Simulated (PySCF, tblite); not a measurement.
# C₆H₈ClFO: geometry, infrared bands and NMR shifts

What infrared bands and NMR shifts should C₆H₈ClFO (`C[C@@H]1C[C@H](C(=O)Cl)[C@@H]1F`) show?

Programs: tblite 0.8.0 and PySCF 2.14.0, with density-fitted response routines of our own. Each step states its level of theory. These are calculated values for one molecule in the gas phase, unless marked as measured. Atoms are numbered from 0 throughout.

**1. The molecule as given**

17 atoms, charge 0, multiplicity 1; geometry from: force field or distance geometry start.

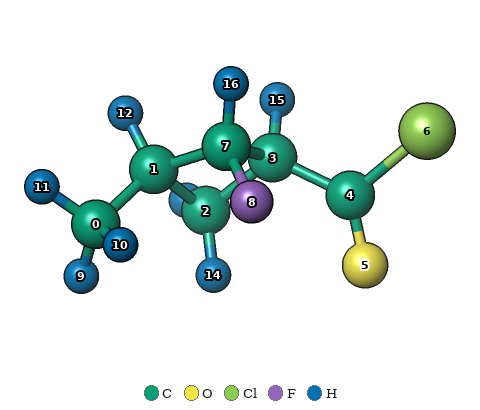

The starting geometry (carbon teal, oxygen yellow, chlorine green, fluorine purple, hydrogen blue), atoms numbered.

**2. Optimising the geometry with GFN2-xTB**

The job: settings as JSON, then the geometry in Å.

```
{"job": {"kind": "relax", "xc": "GFN2-xTB", "basis": "xTB"}, "charge": 0, "multiplicity": 1}
C      2.079800     0.238500    -0.584900
C      0.942700     0.185700     0.407100
C      0.112400    -1.074400     0.317200
C     -1.090300    -0.201700     0.575500
C     -2.273500    -0.396100    -0.286100
O     -2.358400    -1.175600    -1.202400
Cl    -3.666200     0.645500     0.050900
C     -0.270100     0.975000     0.094800
F     -0.496600     1.178300    -1.261200
H      2.403300    -0.783800    -0.869200
H      1.783000     0.822700    -1.500100
H      2.897800     0.794900    -0.058700
H      1.251100     0.400200     1.486900
H      0.343300    -1.817600     1.119400
H      0.155900    -1.523400    -0.705300
H     -1.346000    -0.119300     1.684600
H     -0.475100     1.863000     0.721400
```

The run is started by

```
$ OMP_NUM_THREADS=1 python probes_run.py task.json out
```

The driver reads the jobs from task.json and runs them one after another.

What it wrote:

```text
step      E/eV     max force
  0    -822.94816    2.354
  1    -823.20268    3.075
  2    -823.29881    1.785
  3    -823.38904    1.012
  4    -823.45930    0.465
  5    -823.48084    0.443
  6    -823.50267    0.276
  7    -823.51276    0.225
  8    -823.52052    0.194
  9    -823.52515    0.192
 10    -823.52983    0.180
 11    -823.53420    0.164
 12    -823.53802    0.110
 13    -823.54078    0.108
 14    -823.54310    0.119
 15    -823.54548    0.135
 16    -823.54782    0.132
 17    -823.55002    0.123
 18    -823.55228    0.122
 19    -823.55468    0.118
 20    -823.55694    0.121
 21    -823.55869    0.082
 22    -823.56000    0.085
 23    -823.56123    0.104
 24    -823.56259    0.093
 25    -823.56394    0.107
 26    -823.56523    0.090
 27    -823.56666    0.089
 28    -823.56874    0.130
 29    -823.57197    0.173
 30    -823.57624    0.173
 31    -823.58040    0.182
 32    -823.58439    0.213
 33    -823.58958    0.245
 34    -823.59584    0.327
 35    -823.60096    0.298
 36    -823.59507    0.403
 37    -823.60739    0.152
 38    -823.60903    0.138
 39    -823.61291    0.109
 40    -823.61495    0.110
 41    -823.61747    0.090
 42    -823.61861    0.067
 43    -823.61949    0.084
 44    -823.62073    0.095
 45    -823.62241    0.122
 46    -823.62469    0.137
 47    -823.62628    0.126
 48    -823.62912    0.125
 49    -823.63135    0.110
 50    -823.63249    0.108
 51    -823.63333    0.089
 52    -823.63391    0.058
 53    -823.63483    0.040
 54    -823.63521    0.041
 55    -823.63555    0.047
 56    -823.63577    0.040
 57    -823.63606    0.041
 58    -823.63626    0.027
 59    -823.63638    0.023
 60    -823.63644    0.018
 61    -823.63651    0.020
 62    -823.63662    0.025
 63    -823.63676    0.030
 64    -823.63691    0.029
 65    -823.63701    0.023
 66    -823.63706    0.017
 67    -823.63711    0.016
 68    -823.63717    0.021
 69    -823.63726    0.022
 70    -823.63738    0.024
 71    -823.63749    0.023
 72    -823.63759    0.022
 73    -823.63769    0.022
 74    -823.63784    0.026
 75    -823.63809    0.035
 76    -823.63844    0.047
 77    -823.63880    0.050
 78    -823.63916    0.051
 79    -823.63955    0.042
 80    -823.64002    0.045
 81    -823.64049    0.038
 82    -823.64086    0.042
 83    -823.64118    0.053
 84    -823.64152    0.110
 85    -823.64185    0.160
 86    -823.64249    0.057
 87    -823.64345    0.059
 88    -823.64413    0.091
 89    -823.64476    0.070
 90    -823.64616    0.111
 91    -823.64725    0.077
 92    -823.64748    0.383
 93    -823.64915    0.073
 94    -823.65011    0.053
 95    -823.65163    0.159
 96    -823.65236    0.145
 97    -823.65344    0.064
 98    -823.65403    0.155
 99    -823.65466    0.070
100    -823.65526    0.102
101    -823.65595    0.062
102    -823.65637    0.096
103    -823.65698    0.046
104    -823.65748    0.080
105    -823.65775    0.063
106    -823.65817    0.048
107    -823.65851    0.051
108    -823.65874    0.036
109    -823.65887    0.024
110    -823.65896    0.036
111    -823.65904    0.045
112    -823.65914    0.055
113    -823.65923    0.040
114    -823.65932    0.035
115    -823.65943    0.026
116    -823.65955    0.022
117    -823.65968    0.023
118    -823.65980    0.021
119    -823.65991    0.022
120    -823.66005    0.028
121    -823.66025    0.032
122    -823.66046    0.033
123    -823.66065    0.034
124    -823.66080    0.029
125    -823.66093    0.028
126    -823.66106    0.029
127    -823.66119    0.026
128    -823.66130    0.026
129    -823.66142    0.029
130    -823.66158    0.032
131    -823.66180    0.038
132    -823.66204    0.034
133    -823.66223    0.031
134    -823.66235    0.018
135    -823.66241    0.036
136    -823.66246    0.016
137    -823.66250    0.014
138    -823.66252    0.009
```

Step by step: (not every step is listed)

| step | energy from step 0 (eV) | largest force (eV/Å) |
| --- | --- | --- |
| 0 | 0.0000 | 2.3536 |
| 1 | -0.2545 | 3.0747 |
| 2 | -0.3506 | 1.7848 |
| 3 | -0.4409 | 1.0122 |
| 4 | -0.5111 | 0.4646 |
| 5 | -0.5327 | 0.4426 |
| 6 | -0.5545 | 0.2760 |
| 7 | -0.5646 | 0.2246 |
| 8 | -0.5724 | 0.1942 |
| 20 | -0.6088 | 0.1214 |
| 32 | -0.6362 | 0.2127 |
| 44 | -0.6726 | 0.0948 |
| 56 | -0.6876 | 0.0398 |
| 68 | -0.6890 | 0.0212 |
| 80 | -0.6919 | 0.0451 |
| 92 | -0.6993 | 0.3831 |
| 104 | -0.7093 | 0.0803 |
| 116 | -0.7114 | 0.0217 |
| 128 | -0.7131 | 0.0262 |
| 133 | -0.7141 | 0.0306 |
| 134 | -0.7142 | 0.0184 |
| 135 | -0.7142 | 0.0356 |
| 136 | -0.7143 | 0.0165 |
| 137 | -0.7143 | 0.0139 |
| 138 | -0.7144 | 0.0090 |

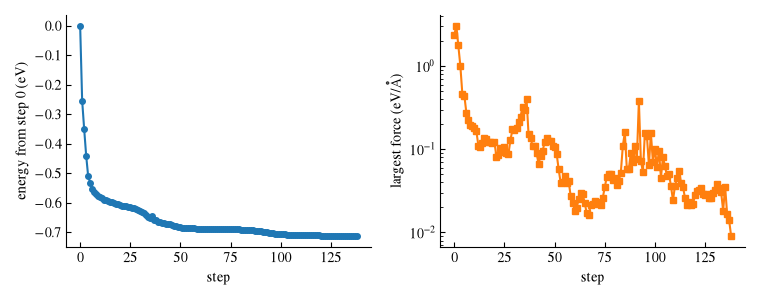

Energy and force, step by step.

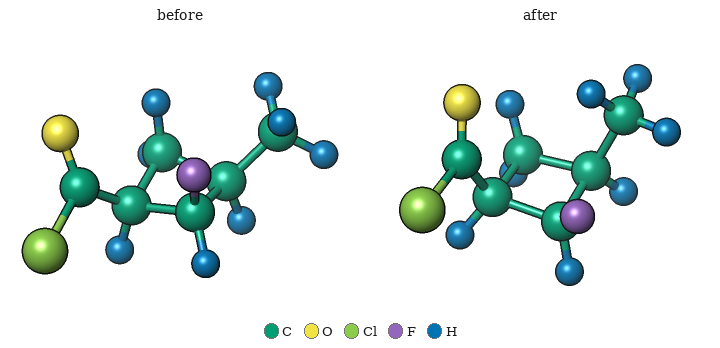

The geometry before (left) and after (right).

Distances of close pairs at the start and the end, largest changes first:

| bond | before (Å) | after (Å) | change (Å) |
| --- | --- | --- | --- |
| C1–C7 | 1.480 | 1.541 | +0.061 |
| C1–H12 | 1.143 | 1.091 | -0.052 |
| C3–H15 | 1.141 | 1.089 | -0.052 |
| C3–C7 | 1.513 | 1.553 | +0.040 |
| C0–H10 | 1.126 | 1.087 | -0.039 |
| C0–H11 | 1.121 | 1.087 | -0.033 |
| C2–C3 | 1.508 | 1.540 | +0.032 |
| C2–H13 | 1.118 | 1.087 | -0.031 |

The final coordinates are the input of the step that follows.

**3. Vibrational analysis with GFN2-xTB**

The job: settings as JSON, then the geometry in Å.

```
{"job": {"kind": "ir", "xc": "GFN2-xTB", "basis": "xTB"}, "charge": 0, "multiplicity": 1}
C      1.697668     0.162126    -0.894466
C      1.032371     0.116889     0.469912
C      0.110354    -1.100829     0.683592
C     -1.132870    -0.197675     0.576669
C     -1.873472    -0.336111    -0.714645
O     -1.569611    -0.973412    -1.665651
Cl    -3.354029     0.621673    -0.718397
C     -0.195208     1.039973     0.600968
F     -0.375738     1.940035    -0.409339
H      2.460754    -0.609433    -0.959861
H      0.963840    -0.003314    -1.678883
H      2.163397     1.131267    -1.056530
H      1.773244     0.269980     1.256323
H      0.212201    -1.571209     1.657783
H      0.172618    -1.855236    -0.097034
H     -1.838567    -0.230773     1.405860
H     -0.253950     1.608078     1.533790
```

What it wrote:

```text
mode    cm-1     km/mol
  1      37.2      0.60
  2      53.6      0.76
  3     122.0      0.49
  4     202.4      0.64
  5     211.4      2.44
  6     227.4      2.26
  7     315.4      6.44
  8     370.3      2.49
  9     411.5      8.13
 10     452.1      2.80
 11     518.4      5.55
 12     622.9      0.29
 13     685.5     78.71
 14     773.2      3.99
 15     848.6     34.41
 16     882.2     98.72
 17     901.0      2.56
 18     956.1     10.84
 19    1003.3     34.37
 20    1035.7     37.44
 21    1066.0     53.19
 22    1092.0      1.96
 23    1107.3     28.99
 24    1131.4     38.10
 25    1164.4     20.06
 26    1187.2      4.29
 27    1211.1      9.65
 28    1243.4      0.71
 29    1247.3      3.21
 30    1271.3     28.67
 31    1301.1     18.55
 32    1316.0     10.78
 33    1412.9      8.05
 34    1453.8      7.82
 35    1487.8      3.44
 36    1492.3      3.85
 37    1826.3    353.36
 38    2941.3     22.14
 39    2971.4     42.48
 40    2990.6     17.59
 41    3029.3      5.54
 42    3032.2     23.52
 43    3043.3     28.80
 44    3046.1     21.81
 45    3057.4     13.79
```

The strongest bands and the atoms that carry them (share of the mass-weighted mode):

| cm⁻¹ | km/mol | atoms |
| --- | --- | --- |
| 686 | 78.7 | C4 34 %, C3 18 %, O5 13 % |
| 849 | 34.4 | C7 20 %, C1 13 %, C0 12 %, F8 11 % |
| 882 | 98.7 | C4 37 %, C2 12 % |
| 1036 | 37.4 | H12 19 %, H9 19 %, H16 11 % |
| 1066 | 53.2 | C3 28 %, H15 22 %, H14 21 %, C2 13 % |
| 1131 | 38.1 | C7 15 %, C3 12 %, C1 12 % |
| 1826 | 353.4 | C4 60 %, O5 39 % |
| 2971 | 42.5 | H12 90 % |

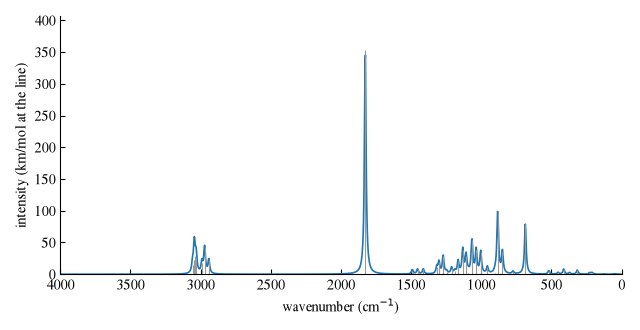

The infrared spectrum from these modes, unscaled. Lines are broadened to a width of 14 cm⁻¹ (Lorentzian).

**4. Shielding tensors: PBE0/pcSseg-1**

The job, as its differences from that of step 3:

```diff
@@ -1,2 +1,2 @@
-{"job": {"kind": "ir", "xc": "GFN2-xTB", "basis": "xTB"}, "charge": 0, "multiplicity": 1}
+{"job": {"kind": "nmr", "xc": "PBE0", "basis": "pcSseg-1"}, "charge": 0, "multiplicity": 1}
 C      1.697668     0.162126    -0.894466
```

With the program's defaults for keys left out, this is: GIAO PBE0/pcSseg-1 NMR shielding, non-relativistic, gas phase.

What it wrote:

```text
coarse grid: 15272 points
cycle   1  E = -867.8014168593  dE =  1.402e+00  |g| = 9.216e-01  |ddm| = 3.759e+00
cycle   2  E = -867.2742464645  dE =  5.272e-01  |g| = 1.925e+00  |ddm| = 2.085e+00
cycle   3  E = -867.9545553385  dE = -6.803e-01  |g| = 2.404e-01  |ddm| = 1.587e+00
cycle   4  E = -867.9658525287  dE = -1.130e-02  |g| = 8.518e-02  |ddm| = 2.761e-01
cycle   5  E = -867.9670378837  dE = -1.185e-03  |g| = 2.134e-02  |ddm| = 7.302e-02
cycle   6  E = -867.9671255101  dE = -8.763e-05  |g| = 6.906e-03  |ddm| = 2.336e-02
cycle   7  E = -867.9671352813  dE = -9.771e-06  |g| = 1.713e-03  |ddm| = 7.480e-03
final grid: 144784 points
cycle   8  E = -868.0392394495  dE = -4.161e-05  |g| = 1.449e-02  |ddm| = 4.082e-02
cycle   9  E = -868.0391452490  dE =  9.420e-05  |g| = 2.671e-02  |ddm| = 3.048e-02
cycle  10  E = -868.0392801562  dE = -1.349e-04  |g| = 3.276e-03  |ddm| = 2.039e-02
cycle  11  E = -868.0392823965  dE = -2.240e-06  |g| = 4.893e-04  |ddm| = 2.761e-03
cycle  12  E = -868.0392824306  dE = -3.413e-08  |g| = 2.010e-04  |ddm| = 5.665e-04
cycle  13  E = -868.0392824371  dE = -6.539e-09  |g| = 3.629e-05  |ddm| = 1.672e-04
cycle  14  E = -868.0392824373  dE = -2.237e-10  |g| = 9.910e-06  |ddm| = 4.183e-05
converged SCF energy = -868.0392824373

GIAO shielding tensors (ppm)
atom      isotropic    diamagn.    paramagn.     s11        s22        s33       span
  0 C      171.229     245.541     -74.312    157.794    172.059    183.833     26.040
  1 C      149.539     251.741    -102.203    135.186    145.233    168.197     33.011
  2 C      162.609     248.452     -85.843    148.759    162.634    176.433     27.674
  3 C      129.904     258.053    -128.149    109.212    122.359    158.141     48.929
  4 C        0.800     248.313    -247.513   -108.585     50.797     60.189    168.774
  5 O     -259.698     398.613    -658.312   -651.905   -393.324    266.134    918.038
  6 Cl     458.064    1145.053    -686.989     51.201    381.549    941.441    890.240
  7 C       96.909     241.229    -144.320     64.227     85.146    141.353     77.126
  8 F      388.060     472.785     -84.725    338.906    396.544    428.730     89.824
  9 H       30.610      28.847       1.764     26.675     27.699     37.457     10.782
 10 H       30.233      29.931       0.302     25.573     30.680     34.445      8.872
 11 H       30.510      28.800       1.711     25.696     27.814     38.022     12.326
 12 H       29.182      31.860      -2.678     25.099     27.801     34.645      9.546
 13 H       29.903      30.891      -0.988     26.370     27.101     36.239      9.870
 14 H       29.551      30.716      -1.166     27.247     27.521     33.884      6.637
 15 H       28.016      31.734      -3.718     23.881     28.385     31.783      7.902
 16 H       26.348      30.553      -4.205     23.041     26.376     29.626      6.584
```

Run time: 42 s. Hardware: 1 thread of Arm Neoverse V1, shared host; peak memory 0.89 GiB.

The references, computed at this level on geometries of the same kind, shield at (ppm): 1H TMS 31.72, 13C TMS 186.9, 19F CFCl3 170.9, 17O H2O 336.1, 35Cl HCl 950. Their shielding less the atom's gives the shift. The references are single molecules in the gas phase, so shifts against H2O, NH3, PH3, H3PO4 or CFCl3 are not on the usual liquid scales and can be off by tens of ppm. Atoms listed in one row are averaged.

| atoms | environment | σ (ppm) | δ (ppm) | δ scaled to CDCl3 |
| --- | --- | --- | --- | --- |
| C4 | carbonyl carbon | 0.8 | 186.1 | 179.7 |
| C7 | sp3 CH bonded to F | 96.9 | 90.0 | 85.9 |
| C3 | sp3 CH α to a carbonyl | 129.9 | 57.0 | 53.7 |
| C1 | sp3 CH in a ring | 149.5 | 37.4 | 34.6 |
| C2 | sp3 CH2 in a ring | 162.6 | 24.3 | 21.8 |
| C0 | methyl carbon | 171.2 | 15.7 | 13.4 |
| H16 | hydrogen on an sp3 CH bonded to F | 26.35 | 5.37 | 5.17 |
| H15 | hydrogen on an sp3 CH α to a carbonyl | 28.02 | 3.70 | 3.59 |
| H12 | hydrogen on an sp3 CH in a ring | 29.18 | 2.54 | 2.50 |
| H14 | hydrogen on an sp3 CH2 in a ring | 29.55 | 2.17 | 2.15 |
| H13 | hydrogen on an sp3 CH2 in a ring | 29.90 | 1.81 | 1.82 |
| H9, H10, H11 | hydrogen on a methyl carbon | 30.45 | 1.27 | 1.30 |
| O5 | carbonyl oxygen | -259.7 | 595.8 | – |
| Cl6 | chlorine bonded to C | 458 | 492 | – |
| F8 | fluorine on an sp3 carbon | 388.1 | -217.1 | – |

The scaled column applies a straight-line fit of computed shieldings to shifts measured in CDCl3, with any fitted terms for Cl, Br or S neighbours, and one for carbons that bear F (root-mean-square error 0.16 ppm for H, 1.9 ppm for C).

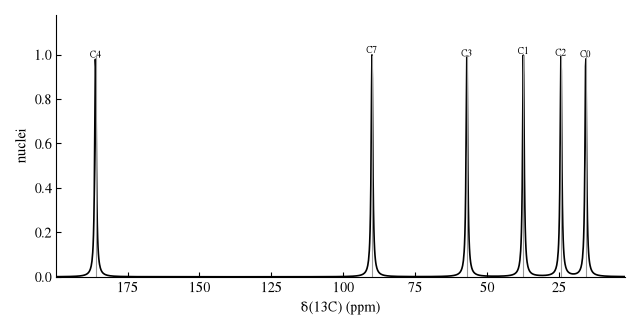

13C lines at the computed shifts, without couplings. Lines are broadened to a width of 0.68 ppm (Lorentzian).

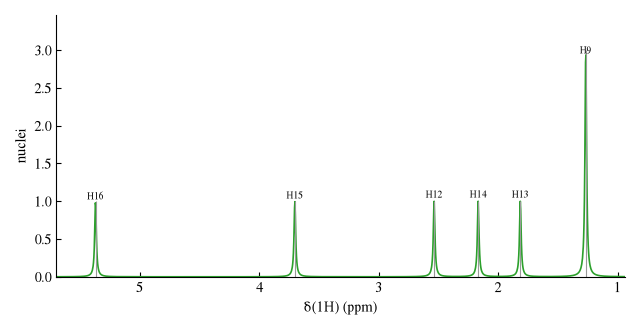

1H lines at the computed shifts, without couplings. Lines are broadened to a width of 0.02 ppm (Lorentzian).

The run also stored atomic charges by several schemes (e):

| atoms | Mulliken | IAO | Hirshfeld | ESP fit |
| --- | --- | --- | --- | --- |
| C0 | -0.19 | -0.42 | -0.12 | -0.62 |
| C1 | -0.40 | -0.13 | -0.03 | 0.41 |
| C2 | -0.04 | -0.27 | -0.07 | -0.39 |
| C3 | -0.39 | -0.20 | -0.05 | 0.20 |
| C4 | 0.35 | 0.37 | 0.18 | 0.33 |
| O5 | -0.30 | -0.35 | -0.18 | -0.34 |
| Cl6 | -0.10 | -0.08 | -0.05 | -0.13 |
| C7 | 0.34 | 0.18 | 0.07 | -0.18 |
| F8 | -0.31 | -0.31 | -0.10 | -0.16 |

IAO charges:

C0 -0.42; C1 -0.13; C2 -0.27; C3 -0.20; C4 0.37; O5 -0.35; Cl6 -0.08; C7 0.18; F8 -0.31; H9 0.15; H10 0.15; H11 0.15; H12 0.14; H13 0.15; H14 0.16; H15 0.17; H16 0.14

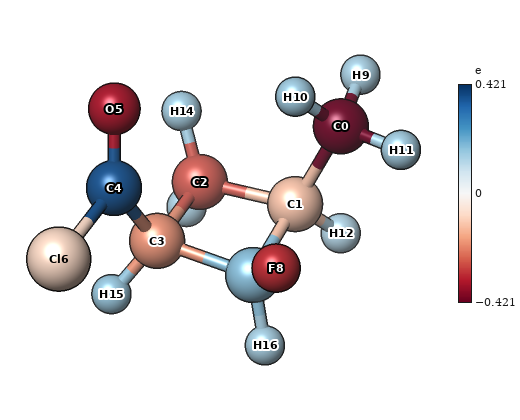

IAO charges, as colours on the atoms.

Mayer bond orders: C0–C1 1.02, C1–C2 1.00, C2–C3 1.01, C3–C4 0.89, C4–O5 2.07, C4–Cl6 0.97, C3–C7 0.95, C7–F8 0.91, C7–C1 0.96.

Ring of atoms C1, C2, C3, C7: NICS(0) -2.1, NICS(1) -1.4, NICS(1)zz 2.4 ppm (means of both faces; NICS(1) differs between them: -2.7 and -0.2).

The two faces differ (NICS(1)zz -1.6 and 6.4 ppm).

Orbitals, density, ELF and potential are computed afterwards from the orbital file.

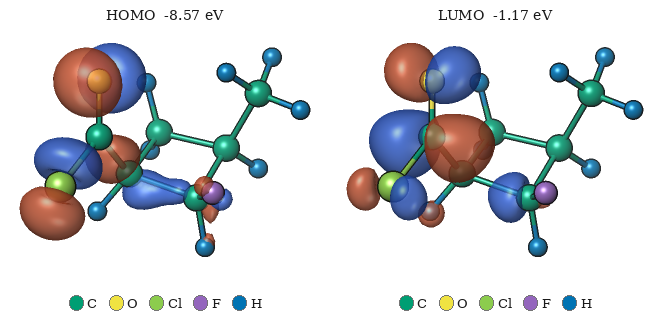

PBE0/pcSseg-1 orbitals near the gap, drawn at the value that encloses 70 % of each; the two colours are the two signs.

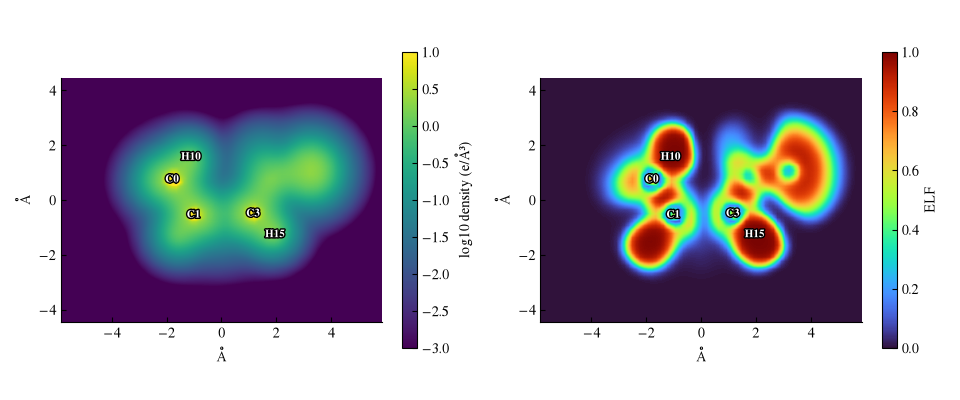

Density (left) and ELF (right) in a plane through or near 5 of the atoms.

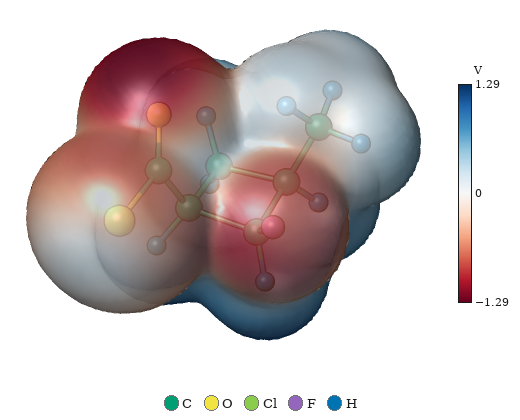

Electrostatic potential on the surface of density 0.002 e/bohr³; red is low, blue high. It runs from -1.27 V near O5 to 1.29 V near H16.

**5. Outcome**

```
                                                              quantity                                    value
                             strongest single infrared mode (GFN2-xTB)                    1826 cm⁻¹, 353 km/mol
                                          zero-point energy (GFN2-xTB)                            81.1 kcal/mol
                                13C shifts against TMS (PBE0/pcSseg-1)  186.1, 90.0, 57.0, 37.4, 24.3, 15.7 ppm
1H shifts against TMS (PBE0/pcSseg-1, means over atoms taken as alike)   5.37, 3.70, 2.54, 2.17, 1.81, 1.27 ppm
                                17O shifts against H2O (PBE0/pcSseg-1)                                595.8 ppm
                               35Cl shifts against HCl (PBE0/pcSseg-1)                                  492 ppm
                              19F shifts against CFCl3 (PBE0/pcSseg-1)                               -217.1 ppm
                                 surface potential, least and greatest                       -1.27 V and 1.29 V
```

The optimisation took 138 steps and gained 0.714 eV; among the close pairs (by a distance rule), C1–C7 changed most, from 1.480 to 1.541 Å. All 45 modes are real, so the xTB geometry is a minimum. The strongest single mode, at 1826 cm⁻¹, moves mainly C4 and O5. Unscaled tight-binding wavenumbers are off by several per cent, some by more. Its intensities can rank the bands wrongly. The most deshielded hydrogen is H16 (hydrogen on an sp3 CH bonded to F), at 5.37 ppm: its carbon carries F, an electronegative neighbour. At PBE0/pcSseg-1, counted by nearest atom on the grid, the HOMO lies on O5 52 %; Cl6 22 %, the LUMO on C4 45 %; O5 29 %.
